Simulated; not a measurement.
**Molecular dynamics, with input and output: Si2NH8Cl (part 5 of 5)**

Si2NH8Cl; UKS PBE0/STO-3G. It belongs to a series of runs on one base structure; here: dynamics from the start.

Geometry of the input (Å):
```
Si -1.1625  0.1571  0.3933
N  0.3308  -1.2489  0.9666
H  -1.4797  0.2351  1.8213
H  -1.9981  1.2887  -0.0947
Cl -2.1450  -1.3699  -0.5370
H  0.9669  -0.5769  0.0045
Si 0.8441  0.9848  -1.0288
H  0.1880  -2.2315  0.7636
H  0.8080  -1.1619  1.8571
H  0.7458  0.5895  -2.4352
H  2.2942  0.9060  -0.7320
H  0.6075  2.4278  -0.9787
```

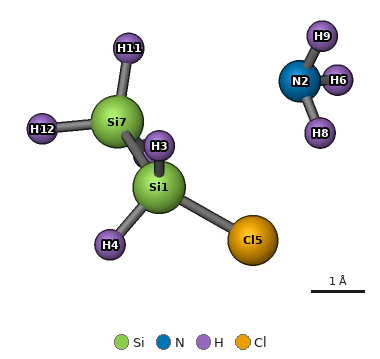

Fig. 1: The geometry at step 136 of the log (ball-and-stick view, seen at a tilt; atoms are numbered from 1 in the order of the input).

## Trajectory as extended XYZ, continued
```
12
Properties=species:S:1:pos:R:3:forces:R:3 step=119 time_fs=59.5 energy=-29546.47405 temperature=779.0
Si   -1.3272    0.4315    0.1345    3.3044   1.9967   0.5365
N     0.6043   -1.8913    1.0441   -5.0644  -0.2495   6.0516
H    -1.5447    0.2582    1.5755    0.8233   0.6556  -0.2732
H    -2.3471    1.3225   -0.2657   -0.5802   0.8420  -0.4060
Cl   -2.0350   -1.3464   -0.4176   -1.4642  -3.1120  -1.5984
H     1.1114   -2.7131    0.6911    0.7391  -1.8903  -0.5812
Si    0.7759    1.0987   -1.0089   -2.0010   0.3803   0.5802
H    -0.5540   -2.3282    1.1182    4.8661   1.4945  -0.8230
H     0.7957   -2.0429    2.2357   -0.2264   0.5989  -4.4731
H     1.0146    0.6406   -2.4034   -0.3599  -0.0750   1.1029
H     2.0096    1.1050   -0.2536   -0.1456  -0.5038   0.0820
H     0.4683    2.5158   -1.1131    0.1089  -0.1374  -0.1983
12
Properties=species:S:1:pos:R:3:forces:R:3 step=121 time_fs=60.5 energy=-29546.46228 temperature=770.1
Si   -1.3329    0.4370    0.1319    3.0359   2.3275   0.4782
N     0.6120   -1.9048    1.0511   -5.1944  -0.8133   5.8695
H    -1.5398    0.3055    1.5833    0.7809   0.5314  -0.4222
H    -2.3647    1.3293   -0.2836   -0.2967   0.5796  -0.3037
Cl   -2.0332   -1.3471   -0.4169   -1.3923  -3.0149  -1.4732
H     1.0841   -2.7442    0.6893    0.9570  -1.8083  -0.6588
Si    0.7753    1.1029   -1.0105   -1.6710   0.6270   0.9939
H    -0.5529   -2.3701    1.1138    4.9148   1.8941  -0.6036
H     0.8169   -2.0825    2.2385   -0.3721   0.6945  -4.4349
H     0.9994    0.6141   -2.3887   -0.2919  -0.0609   0.9325
H     2.0260    1.1168   -0.2451   -0.5591  -0.5451  -0.1743
H     0.4900    2.5342   -1.1276    0.0889  -0.4117  -0.2033
12
Properties=species:S:1:pos:R:3:forces:R:3 step=124 time_fs=62.0 energy=-29547.22116 temperature=1348.1
Si   -1.3396    0.4468    0.1284    2.4681   2.8841   0.0708
N     0.6171   -1.9265    1.0688   -3.2533  -2.8047   2.9199
H    -1.5187    0.3855    1.5874    0.6613   0.3102  -0.4718
H    -2.3951    1.3487   -0.3152    0.2919   0.0368  -0.0458
Cl   -2.0313   -1.3498   -0.4167   -1.2066  -2.7521  -1.2043
H     1.0589   -2.8185    0.6760    0.4614   0.2428  -0.1049
Si    0.7735    1.1095   -1.0122   -1.4134   0.8955   1.7214
H    -0.4660   -2.3988    1.0973    3.3163   1.9347  -0.1731
H     0.8421   -2.1296    2.1667   -0.2726   0.6242  -2.4974
H     0.9717    0.5731   -2.3510   -0.1518  -0.1536   0.3966
H     2.0399    1.1248   -0.2361   -0.9318  -0.5782  -0.4023
H     0.5240    2.5539   -1.1529    0.0303  -0.6396  -0.2092
12
Properties=species:S:1:pos:R:3:forces:R:3 step=126 time_fs=63.0 energy=-29547.56182 temperature=1603.0
Si   -1.3430    0.4546    0.1260    2.1476   3.1494  -0.3202
N     0.6175   -1.9432    1.0834   -0.5915  -3.0372  -0.9428
H    -1.4965    0.4429    1.5845    0.5522   0.1577  -0.3967
H    -2.4128    1.3628   -0.3372    0.6272  -0.2812   0.1256
Cl   -2.0304   -1.3525   -0.4169   -1.0441  -2.5149  -0.9859
H     1.0485   -2.8682    0.6650    0.2416   1.6826   0.2426
Si    0.7716    1.1143   -1.0127   -1.4343   0.9423   2.1428
H    -0.3667   -2.3950    1.0836    0.2624   1.1507   0.1113
H     0.8556   -2.1535    2.0866    0.2822   0.2287   0.6985
H     0.9512    0.5440   -2.3203   -0.0549  -0.2668  -0.0395
H     2.0384    1.1233   -0.2345   -0.9627  -0.5769  -0.4166
H     0.5470    2.5598   -1.1723   -0.0258  -0.6344  -0.2190
12
Properties=species:S:1:pos:R:3:forces:R:3 step=129 time_fs=64.5 energy=-29546.81318 temperature=1042.1
Si   -1.3466    0.4682    0.1223    1.8993   3.2486  -0.9088
N     0.6184   -1.9716    1.1030    5.8164   0.0555  -6.8368
H    -1.4537    0.5314    1.5735    0.3674  -0.0504  -0.1855
H    -2.4275    1.3784   -0.3676    0.8799  -0.5520   0.2971
Cl   -2.0296   -1.3578   -0.4178   -0.7872  -2.0797  -0.6517
H     1.0376   -2.9107    0.6530    0.3556   2.6248   0.2934
Si    0.7679    1.1221   -1.0119   -1.7382   0.7165   2.3904
H    -0.2308   -2.3754    1.0652   -7.7886  -1.8372   0.1853
H     0.8846   -2.1877    1.9930    1.7325  -0.7818   6.4181
H     0.9197    0.4953   -2.2761    0.0540  -0.3999  -0.5282
H     2.0196    1.1107   -0.2393   -0.6734  -0.5434  -0.2237
H     0.5810    2.5576   -1.2053   -0.1178  -0.4009  -0.2495
12
Properties=species:S:1:pos:R:3:forces:R:3 step=131 time_fs=65.5 energy=-29546.87977 temperature=1094.5
Si   -1.3482    0.4788    0.1195    1.9063   3.0959  -1.2095
N     0.6232   -1.9909    1.1109    6.9018   0.7112  -5.9808
H    -1.4206    0.5901    1.5636    0.2434  -0.1676  -0.0362
H    -2.4271    1.3826   -0.3846    0.8484  -0.5667   0.3293
Cl   -2.0294   -1.3621   -0.4186   -0.6375  -1.7415  -0.4534
H     1.0343   -2.9089    0.6484    0.5794   2.2317   0.0311
Si    0.7647    1.1276   -1.0104   -2.0802   0.3399   2.1710
H    -0.2194   -2.3788    1.0553   -8.7251  -2.1886   0.3493
H     0.9218   -2.2181    1.9976    1.3404  -0.6859   5.6493
H     0.8993    0.4583   -2.2522    0.0884  -0.3775  -0.5970
H     1.9986    1.0957   -0.2454   -0.2963  -0.5074   0.0250
H     0.6024    2.5510   -1.2303   -0.1691  -0.1435  -0.2781
12
Properties=species:S:1:pos:R:3:forces:R:3 step=133 time_fs=66.5 energy=-29547.68496 temperature=1696.6
Si   -1.3492    0.4903    0.1162    2.0497   2.7783  -1.3747
N     0.6324   -2.0098    1.1148    2.9068  -0.7243  -2.1610
H    -1.3851    0.6471    1.5534    0.1241  -0.2691   0.0724
H    -2.4186    1.3814   -0.3984    0.6545  -0.4476   0.2871
Cl   -2.0293   -1.3668   -0.4195   -0.5126  -1.3777  -0.2815
H     1.0367   -2.8863    0.6441    0.8601   1.0371  -0.4341
Si    0.7608    1.1332   -1.0082   -2.4622  -0.1772   1.6679
H    -0.2872   -2.4016    1.0491   -3.4276  -0.2560   0.8919
H     0.9712   -2.2546    2.0544   -0.2337   0.0065   1.7589
H     0.8796    0.4177   -2.2340    0.0963  -0.2286  -0.4400
H     1.9747    1.0759   -0.2513    0.1445  -0.4657   0.3176
H     0.6221    2.5431   -1.2580   -0.1999   0.1242  -0.3045
12
Properties=species:S:1:pos:R:3:forces:R:3 step=136 time_fs=68.0 energy=-29547.59250 temperature=1636.1
Si   -1.3493    0.5094    0.1104    2.4759   2.0500  -1.3216
N     0.6493   -2.0390    1.1187   -2.4841  -0.5756   2.8412
H    -1.3299    0.7277    1.5394   -0.0463  -0.4024   0.1089
H    -2.3954    1.3724   -0.4144    0.1056  -0.0577   0.0938
Cl   -2.0294   -1.3746   -0.4210   -0.3435  -0.8153  -0.0555
H     1.0566   -2.8391    0.6277    1.2936  -1.3632  -1.3123
Si    0.7533    1.1415   -1.0038   -2.8679  -0.9889   0.7194
H    -0.4360   -2.4369    1.0561    3.1192   1.3560   1.0820
H     1.0376   -2.3079    2.1619   -1.7932   0.6363  -2.5392
H     0.8518    0.3536   -2.2134    0.0866   0.1691   0.0299
H     1.9427    1.0380   -0.2536    0.6490  -0.3857   0.6612
H     0.6482    2.5340   -1.3049   -0.1948   0.3776  -0.3076
12
Properties=species:S:1:pos:R:3:forces:R:3 step=138 time_fs=69.0 energy=-29547.14773 temperature=1299.0
Si   -1.3483    0.5230    0.1060    2.8113   1.4774  -1.1320
N     0.6589   -2.0591    1.1232   -3.7889  -0.0796   4.2952
H    -1.2935    0.7767    1.5314   -0.1567  -0.4839   0.0556
H    -2.3779    1.3652   -0.4237   -0.3445   0.2721  -0.0843
Cl   -2.0296   -1.3801   -0.4221   -0.2208  -0.4437   0.0883
H     1.0846   -2.8202    0.6026    1.1614  -1.9491  -1.3775
Si    0.7471    1.1466   -1.0005   -2.8534  -1.3958   0.2201
H    -0.5063   -2.4461    1.0736    4.8188   1.3876   0.8351
H     1.0624   -2.3366    2.2087   -2.0473   0.6932  -3.6806
H     0.8344    0.3123   -2.2001    0.0812   0.4556   0.3327
H     1.9284    1.0080   -0.2477    0.7004  -0.2995   0.7073
H     0.6633    2.5321   -1.3399   -0.1615   0.3657  -0.2600
12
Properties=species:S:1:pos:R:3:forces:R:3 step=140 time_fs=70.0 energy=-29547.05314 temperature=1225.9
Si   -1.3463    0.5372    0.1012    3.0549   0.9379  -0.9176
N     0.6659   -2.0793    1.1306   -3.6404  -0.4587   4.0046
H    -1.2586    0.8211    1.5239   -0.2638  -0.5577  -0.0276
H    -2.3636    1.3605   -0.4338   -0.7338   0.5565  -0.2387
Cl   -2.0299   -1.3857   -0.4231   -0.0833  -0.0782   0.2289
H     1.1233   -2.8191    0.5648    0.3730  -1.2005  -0.5920
Si    0.7399    1.1512   -0.9972   -2.5620  -1.6335  -0.0531
H    -0.5312   -2.4422    1.0991    5.3466   1.1238   0.5259
H     1.0678   -2.3588    2.2209   -1.9405   0.5877  -3.8733
H     0.8177    0.2754   -2.1836    0.0822   0.6846   0.5298
H     1.9206    0.9752   -0.2352    0.4841  -0.1672   0.5752
H     0.6768    2.5336   -1.3773   -0.1170   0.2053  -0.1623
12
Properties=species:S:1:pos:R:3:forces:R:3 step=143 time_fs=71.5 energy=-29547.56241 temperature=1613.9
Si   -1.3414    0.5590    0.0934    2.9751   0.3939  -0.7681
N     0.6720   -2.1103    1.1464   -2.0083  -1.2050   1.2663
H    -1.2112    0.8775    1.5118   -0.4095  -0.6412  -0.1301
H    -2.3558    1.3639   -0.4533   -0.9371   0.6895  -0.2827
Cl   -2.0303   -1.3942   -0.4245    0.1440   0.4481   0.4252
H     1.1845   -2.8348    0.5015   -1.2243   0.6277   1.1575
Si    0.7275    1.1571   -0.9922   -1.7872  -1.6991  -0.0683
H    -0.4741   -2.4174    1.1458    4.4524   0.4698   0.0068
H     1.0427   -2.3823    2.1725   -1.1107   0.1626  -2.3843
H     0.7941    0.2325   -2.1493    0.0958   0.8316   0.5538
H     1.9163    0.9235   -0.2070   -0.1324   0.1121   0.1663
H     0.6950    2.5387   -1.4359   -0.0579  -0.1900   0.0575
12
Properties=species:S:1:pos:R:3:forces:R:3 step=145 time_fs=72.5 energy=-29547.86021 temperature=1835.6
Si   -1.3369    0.5737    0.0879    2.5524   0.2571  -0.8575
N     0.6742   -2.1320    1.1584    0.0616  -0.6734  -1.8306
H    -1.1843    0.9076    1.5024   -0.4875  -0.6699  -0.1436
H    -2.3616    1.3741   -0.4696   -0.7488   0.5337  -0.1470
Cl   -2.0305   -1.3997   -0.4253    0.2990   0.7729   0.5380
H     1.2129   -2.8404    0.4705   -1.9447   1.4196   1.9210
Si    0.7184    1.1604   -0.9889   -1.2317  -1.5958   0.0918
H    -0.3820   -2.3944    1.1776    1.7789  -0.2519  -0.4238
H     1.0116   -2.3956    2.1099    0.1843  -0.4343   0.3640
H     0.7796    0.2137   -2.1198    0.1107   0.7708   0.3865
H     1.9128    0.8900   -0.1856   -0.5385   0.3169  -0.1190
H     0.7064    2.5403   -1.4746   -0.0356  -0.4457   0.2202
12
Properties=species:S:1:pos:R:3:forces:R:3 step=148 time_fs=74.0 energy=-29547.15989 temperature=1306.7
Si   -1.3285    0.5960    0.0790    1.5407   0.2436  -1.1929
N     0.6786   -2.1648    1.1730    6.7840   2.1852  -6.6367
H    -1.1529    0.9407    1.4859   -0.5620  -0.6655  -0.0565
H    -2.3824    1.3982   -0.4960   -0.1619   0.0869   0.2034
Cl   -2.0307   -1.4075   -0.4262    0.5099   1.2101   0.6642
H     1.2203   -2.8229    0.4588   -2.0555   1.5311   1.9199
Si    0.7041    1.1642   -0.9839   -0.5739  -1.3050   0.4254
H    -0.2315   -2.3683    1.2166   -7.3666  -2.0032  -0.8925
H     0.9743   -2.4261    2.0353    2.6804  -1.6444   5.6195
H     0.7598    0.1987   -2.0697    0.1365   0.4516  -0.0784
H     1.8970    0.8460   -0.1562   -0.9021   0.5761  -0.4003
H     0.7229    2.5344   -1.5283   -0.0293  -0.6665   0.4249
12
Properties=species:S:1:pos:R:3:forces:R:3 step=150 time_fs=75.0 energy=-29547.05641 temperature=1231.0
Si   -1.3222    0.6109    0.0726    0.7987   0.2292  -1.4383
N     0.6865   -2.1852    1.1777    8.1309   3.2957  -4.8226
H    -1.1386    0.9548    1.4740   -0.5805  -0.6344   0.0600
H    -2.3991    1.4159   -0.5116    0.2494  -0.2109   0.4317
Cl   -2.0307   -1.4123   -0.4266    0.6195   1.4683   0.7146
H     1.2009   -2.7932    0.4738   -1.1930   0.4665   0.7760
Si    0.6943    1.1661   -0.9803   -0.3106  -1.0875   0.6161
H    -0.2032   -2.3718    1.2326   -9.5225  -2.2160  -0.9005
H     0.9773   -2.4640    2.0436    2.6186  -1.4764   4.9519
H     0.7482    0.1945   -2.0365    0.1517   0.1410  -0.4511
H     1.8762    0.8232   -0.1411   -0.9256   0.6840  -0.4440
H     0.7336    2.5227   -1.5593   -0.0365  -0.6596   0.5061
```

## Key numbers

| quantity | value |
| --- | --- |
| outcome | finished |
| mean temperature over the second half | 1378 K |
| trajectory | 150 steps, 75 fs |
| ensemble | nve |
| temperature in the input | 100.0 K |
| time step | 0.5 fs |
| potential energy (last step) | −29547.0564 eV |
| mean-field energy (last step) | −29547.0564 eV |
| largest force (length of the vector) (last step) | 10.012 eV/Å |
| hardware | 1 thread of Intel Xeon @ 2.60GHz (Ice Lake), 24 GiB of memory available, shared host |
| wall time | 8 min |
| peak memory | 0.17 GiB |

So short a trajectory is not equilibrated.
